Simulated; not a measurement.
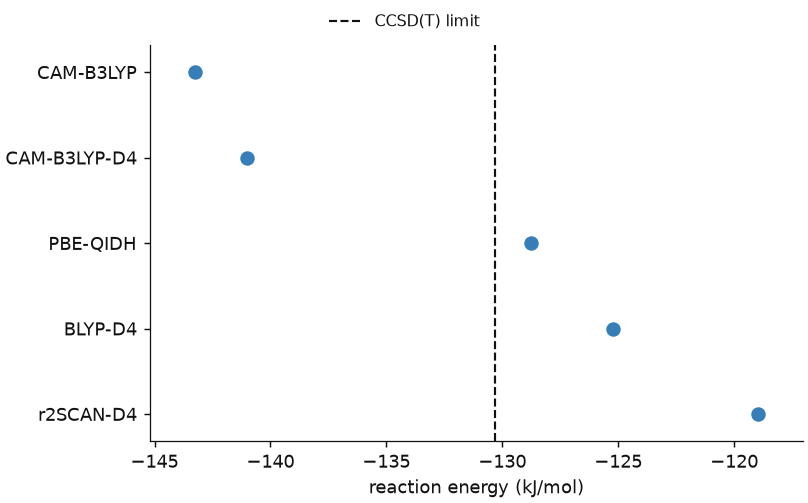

Electronic reaction energy of C₂H₅BClF (BC(C)(F)Cl) + AlNH₄O ([NH2][AlH][OH]) → AlBNH₅O (B[O][AlH][NH2]) + C₂H₄ClF (CC(F)Cl) (SMILES in brackets) at several levels (functionals in def2-TZVPP unless a basis is named), isolated molecules at PBE0-D4 triple-zeta geometries, minima by their frequencies, no zero-point or thermal terms. The line is frozen-core CCSD(T) at the basis limit (MP2 extrapolated from triple and quadruple zeta, plus CCSD(T) less MP2 in a smaller set). PBE-QIDH holds a correlation term that converges slowly with the basis, so part of the distance to the limit is basis error. No dispersion term is added to CAM-B3LYP and PBE-QIDH.

**What range do the values span, the line included?**

From −143.3 kJ/mol (CAM-B3LYP) to −119.0 kJ/mol (r2SCAN-D4).

**Give the values.**

```tsv
level	kJ/mol	less CCSD(T) limit
CAM-B3LYP	−143.3	−13.0
CAM-B3LYP-D4	−141.0	−10.7
PBE-QIDH	−128.8	1.6
BLYP-D4	−125.2	5.1
r2SCAN-D4	−119.0	11.3
CCSD(T) limit	−130.3	0.0
```

Known limits of this run: one conformer of each flexible molecule.
